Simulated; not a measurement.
# Layer-resolved density of states of 1T-SiSe₂ bilayer

The density of states of 1T-SiSe₂ bilayer, projected onto the atoms of each layer (LDA, 36 × 36 k-points in the plane). Symbols along the top name the layers, the dashed line is the valence edge. The brightest or darkest 1 % of values share one colour.

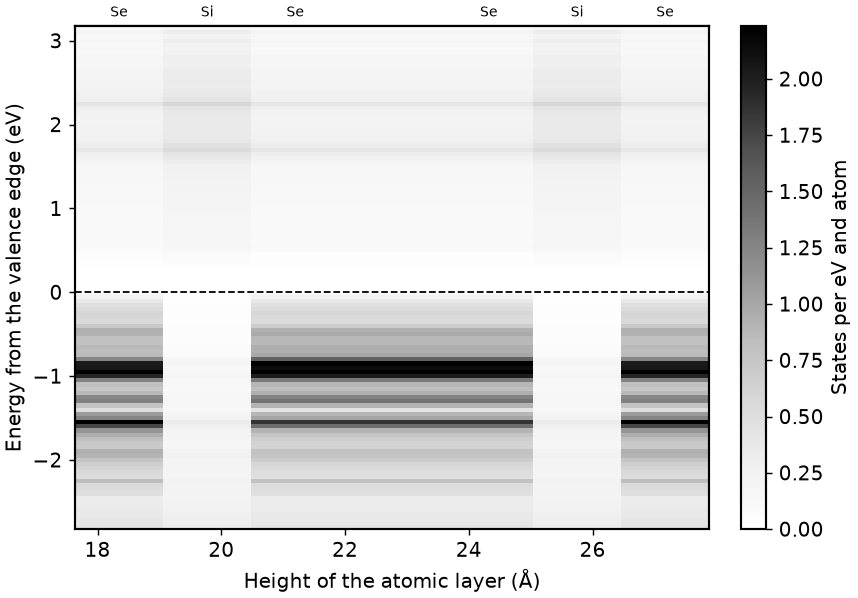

On this mesh of k-points the gap is 0.30 eV, and no layer has states in it. In the top 1 eV of the valence band the Se layers at 21.2 and 24.3 Å have the most states per atom (0.90 per eV), in the lowest 1 eV of the conduction band the Si layers at 19.8 and 25.8 Å (0.17). The sheet is a model: the run doesn't tell whether it can be made.

Unless a measurement is named, the values are calculated.

Measured cost: 2.1 min on 4 threads of Arm Neoverse V1, shared host (SCF, bands and DOS, LDA, SiSe2, 6 atoms, k-mesh 36×36×1, cutoff 420 eV).
